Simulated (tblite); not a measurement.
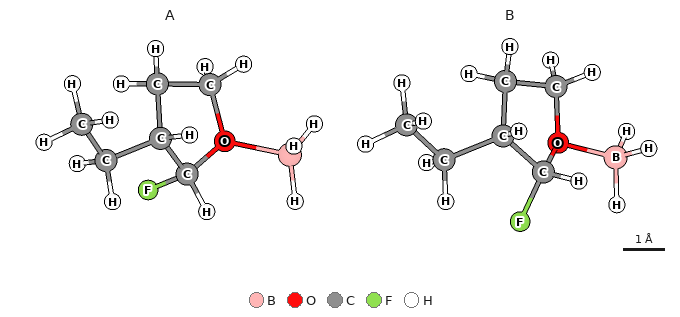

Two geometries of C6H14BFO, drawn at one scale. One is the start of a relaxation, the other its converged end. Style: ball-and-stick. Shown from a free direction.

These are results of GFN2-xTB geometry optimisation, gas phase (tblite 0.8.0), not measurements. 

Which of the two is the end point?

Structure A is the relaxed one. Over 160 geometry steps the energy falls by 0.527 eV. The F atom moves most after the best rigid fit: 1.58 Å. By element the largest moves are F 1.58 Å, H 1.41 Å, B 0.82 Å, C 0.71 Å, O 0.19 Å. Some distances before and after: B–O 1.516 → 1.669 Å, C–H 1.117 → 1.087 Å, C–C 1.549 → 1.529 Å, C–O 1.424 → 1.442 Å. Bond angles that change, for instance: C–C–H 107.0° → 116.1°, O–B–H 111.6° → 105.4°, O–B–H 109.3° → 103.1°. Groups turn about C–O by about 55°, C–C by about 50°, C–O by about 35°.

Cost: the GFN2-xTB geometry optimisation behind this (23 atoms in its input) needed 2.2 s (wall time) on one thread of Arm Neoverse N1, with a peak memory of 0.18 GiB. The host was shared with other jobs.
